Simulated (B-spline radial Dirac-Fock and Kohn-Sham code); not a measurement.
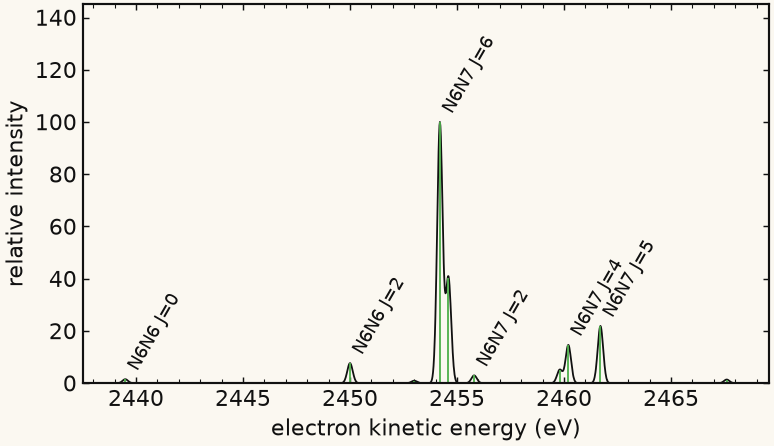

The Auger multiplet of an M4 hole with both final holes in N67, lines labelled by the leading pair of holes and J, broadened by 0.30 eV full width. Kinetic energies count from the vacuum level; very weak lines are left out. Lines are named by their largest jj component, which in light atoms can differ from the customary names. Species: neutral At in the configuration [Xe] 4f14 5d10 6s2 6p5. Level of theory: Dirac–Fock ΔSCF energies in intermediate coupling of the two holes, Coulomb rates, valence shells as spectators; calculated with a radial B-spline solver.

Q: Which line is strongest?

A: M4-N6N7 J=6 at 2.454 keV, 51 % of the multiplet.

Q: How wide is the M4 level from this decay?

A: 0.784 eV from this multiplet.
